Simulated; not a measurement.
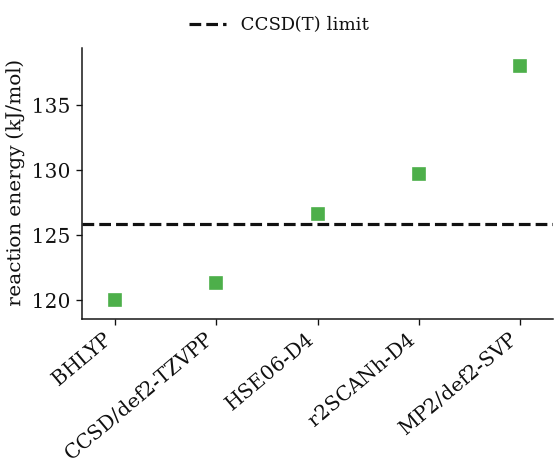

Electronic reaction energy of CH₄BClSe (C[Se]BCl) + C₂H₅FO (CC(O)F) → CH₃BClFO (OC(F)BCl) + C₂H₆Se (C[Se]C) (SMILES in brackets) at several levels (functionals in def2-TZVPP unless a basis is named), isolated molecules at PBE0-D4 triple-zeta geometries, minima by their frequencies, no zero-point or thermal terms. The line is frozen-core CCSD(T) at the basis limit (MP2 extrapolated from triple and quadruple zeta, plus CCSD(T) less MP2 in a smaller set). No dispersion term is added to BHLYP. The distance of CCSD/def2-TZVPP and MP2/def2-SVP to the limit includes basis error.

Question: What do zero-point energy and temperature add?

Answer: Zero-point change −4.7 kJ/mol; at 298.15 K and 1 bar the CCSD(T) limit plus thermal terms gives an enthalpy of reaction of 122.2 and a free energy of 118.9 kJ/mol (harmonic PBE0-D4 modes, ideal gas).

Question: Give the values.

Answer:
| level | kJ/mol | less CCSD(T) limit |
| --- | --- | --- |
| BHLYP | 120.0 | −5.8 |
| CCSD/def2-TZVPP | 121.4 | −4.5 |
| HSE06-D4 | 126.6 | 0.8 |
| r2SCANh-D4 | 129.7 | 3.9 |
| MP2/def2-SVP | 138.0 | 12.2 |
| CCSD(T) limit | 125.8 | 0.0 |

Note: no scalar relativity up to krypton; outer-core shells are correlated without core-valence functions, which makes the correlated values less sure; one conformer of each flexible molecule.
